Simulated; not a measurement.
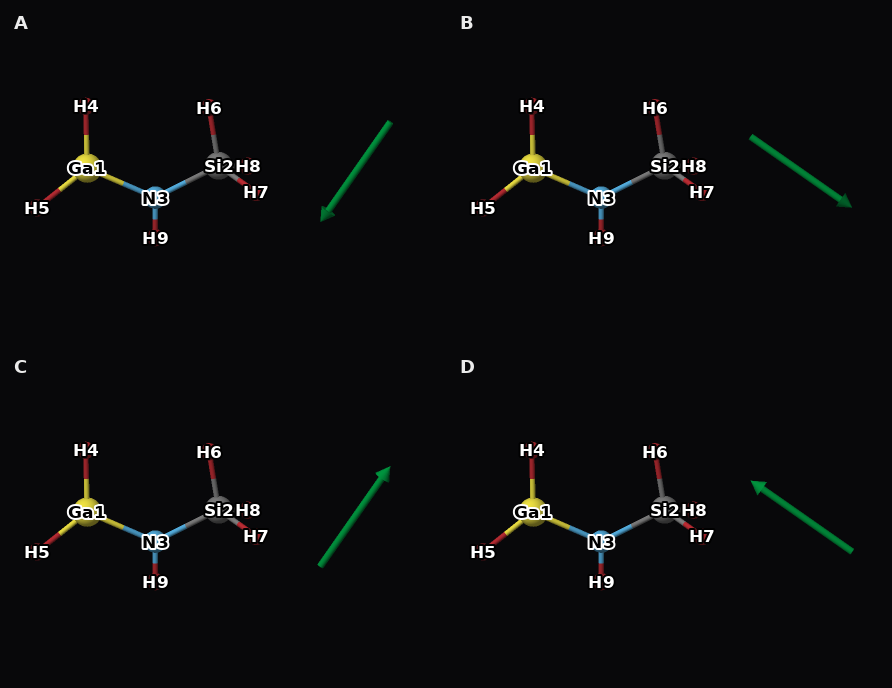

The same molecule four times, each with an arrow. Computed geometry: PBE0-D4/def2-TZVP optimisation. Properties computed with RKS PBE0-D4/def2-TZVP.

Question: Which arrow points along the dipole moment, from the negative to the positive end?

Answer: A. The dipole moment is 1.00 D; it points from the side of H6 to the side of H5 (the outermost atoms at the two ends).

The PBE0-D4/def2-TZVP run behind this (9 atoms in its input) took 6 min on 4 threads of Intel Xeon at 2.5 GHz. The host was shared, and the program was a development build.
